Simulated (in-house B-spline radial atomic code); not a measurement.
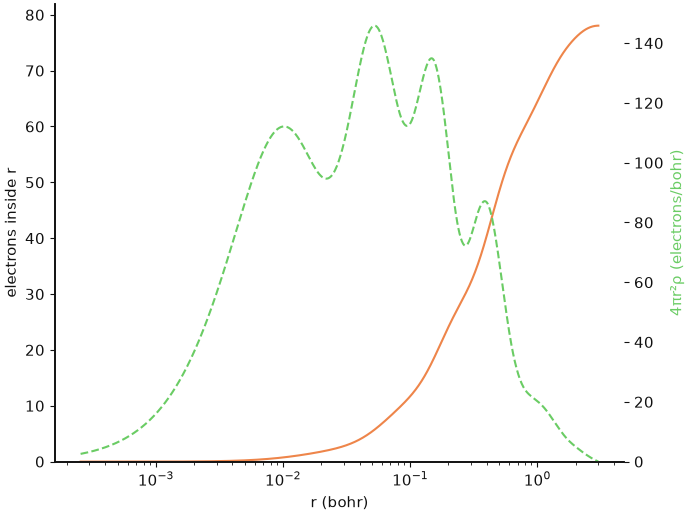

System: the neutral platinum atom, configuration [Xe] 4f14 5d9 6d1 (high spin). It sits in a hard spherical wall of radius 3.05 bohr. Computed with an in-house B-spline radial code: scalar-relativistic (spin-free one-electron X2C) Hartree-Fock, spin-polarised, average of configuration, Fermi nucleus, hard spherical wall, basis-set limit. Radial functions and radii carry no picture-change correction.

The plot shows the number of electrons inside radius r (solid) and the radial density 4πr²ρ (dashed).

Q: Read the plot.

Answer: The count levels off at 78 electrons. Half of them lie within 0.384 bohr, 90 % within 1.34 bohr and 99 % within 2.34 bohr. The radial density has minima at 0.022, 0.094 and 0.27 bohr, where the count stands at 2.0, 11.1 and 30.0; these part the shells that the density resolves.

The run behind this took 0.24 s (wall time) on one thread (processor not recorded).
